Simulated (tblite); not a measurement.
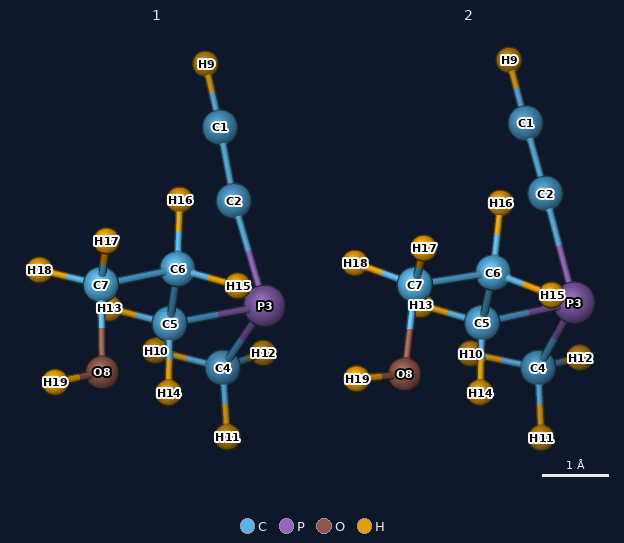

Two geometries of C₆H₁₁OP, drawn at one scale. One is the start of a relaxation, the other its converged end. Style: ball-and-stick. Shown from a free direction.

Theory: GFN2-xTB geometry optimisation, gas phase in tblite. 

Q: Which of the two is the end point?

A: Structure 1 is the relaxed one. The largest move after the best rigid fit is that of H9, 0.21 Å. By element the largest moves are H 0.21 Å, C 0.16 Å, O 0.16 Å, P 0.06 Å. Among the contacts that change: C2–P3 1.844 → 1.771 Å, P3–C4 1.832 → 1.858 Å, P3–C5 1.848 → 1.867 Å, C1–H9 1.065 → 1.051 Å. Among the angles between lasting bonds that change: C1–C2–P3 178.9° → 174.4°, C2–P3–C5 100.4° → 96.9°, P3–C4–H12 111.7° → 108.9°. The energy falls by 12.9 kJ/mol in 82 geometry steps.
